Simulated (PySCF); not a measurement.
# Run report: C2H5AlO, single-point calculation

- system: C2H5AlO, SMILES [CH3][Al]1[CH2][O]1
- method: HF/STO-3G, RHF (PySCF 2.14.0)

The geometry was optimised with PBE0-D4/def2-TZVP.

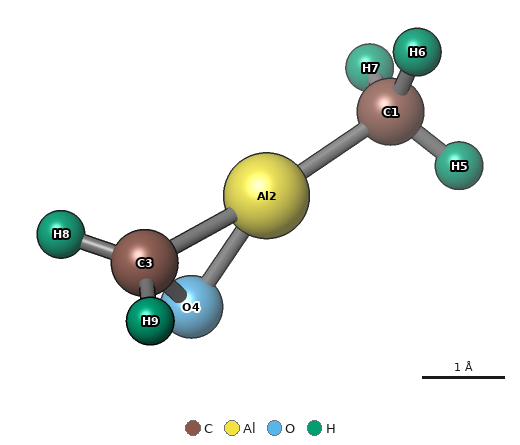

The input geometry (ball-and-stick view, seen at a tilt; atoms are numbered from 1 in the order of the input). Sticks mark near contacts. Bond lengths as drawn: Al–C 1.88 to 1.93 Å, Al–O 1.71 Å, C–H 1.09 Å and C–O 1.49 Å.

The input (job.py)
```python
# [CH3][Al]1[CH2][O]1
from pyscf import gto

mol = gto.Mole()
mol.atom = '''
C     -1.273356     2.514621    -2.019369
Al     0.079395    -0.137829     0.100040
C      1.255579    -2.424401     2.559432
O      1.456136    -3.042319    -0.177349
H      0.079917     3.008457    -3.499780
H     -1.717309     4.217878    -0.944753
H     -3.003939     1.869219    -2.946085
H      0.039658    -3.742638     3.576027
H      3.099550    -2.281071     3.469894
'''
mol.unit = 'bohr'
mol.max_memory = 1860
mol.verbose = 3
mol.basis = 'sto-3g'
mol.build()

hf = mol.RHF()
hf.conv_tol = 1e-10
hf.kernel()
if not hf.converged:
    hf = hf.newton().run(hf.mo_coeff, hf.mo_occ)

etot = hf.e_tot
print('E(%s) = %.9f' % ('HF', etot))
```

Machine: 1 thread of Intel Xeon @ 2.70GHz, 189 GiB of memory available, shared host.

Launch command:
```bash
OMP_NUM_THREADS=1 python job.py
```

The program's output
```
converged SCF energy = -390.547412655681
E(HF) = -390.547412656
```

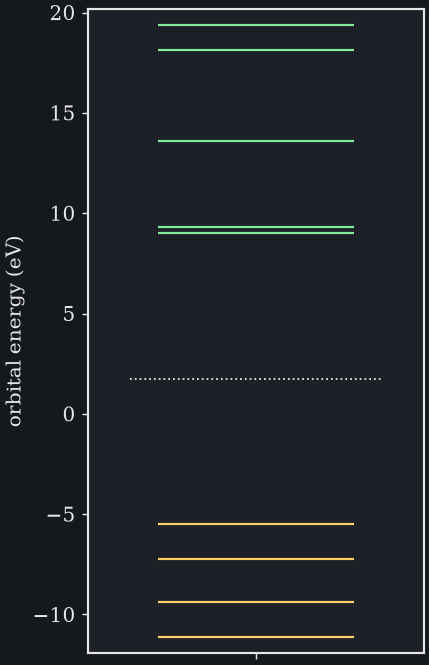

Orbital energies near the frontier; the dotted line parts filled from empty levels, and levels within 0.02 eV of each other stand side by side. Highest filled −5.48 eV, lowest empty 9.00 eV, 14.48 eV apart.

Key numbers

| quantity | value |
| --- | --- |
| outcome | converged |
| total energy | −390.547413 hartree |
| basis functions | 29 |
| HOMO | −5.48 eV |
| LUMO | 9.00 eV |
| dipole moment | 3.57 D |
| wall time | 1.2 s |
| peak memory | 0.12 GiB |
